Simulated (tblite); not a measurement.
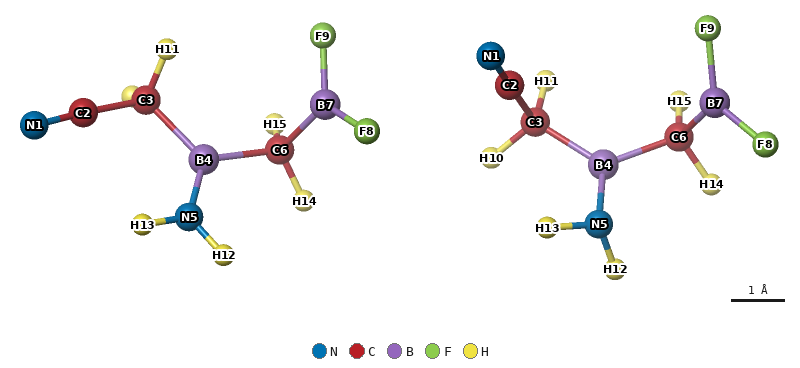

Two geometries of C₃H₆B₂F₂N₂, drawn at one scale. One is the start of a relaxation, the other its converged end. The picture is a ball-and-stick view, seen at a tilt.

Level of theory: tblite, GFN2-xTB geometry optimisation, gas phase. 

> Which of the two is the end point?

The left one is the relaxed one. The largest move after the best rigid fit is that of N1, 1.78 Å. Largest moves by element: N 1.78 Å, H 1.53 Å, C 0.75 Å, F 0.70 Å, B 0.46 Å. Some distances before and after: B4–N5 1.529 → 1.375 Å, B7–F8 1.467 → 1.322 Å, B7–F9 1.449 → 1.322 Å, C3–H10 1.141 → 1.093 Å. Among the angles between lasting bonds that change: B4–N5–H12 106.0° → 124.0°, B4–N5–H13 108.9° → 123.1°, F8–B7–F9 121.2° → 113.4°. Among other motions, groups turn about C3–B4 by about 70°. After 163 geometry steps the energy has fallen by 43.7 kcal/mol.

Run time: the GFN2-xTB geometry optimisation behind this (15 atoms in its input) took 1.6 s (wall time) on one thread of Arm Neoverse N1, with a peak memory of 0.18 GiB. The host was shared with other jobs.
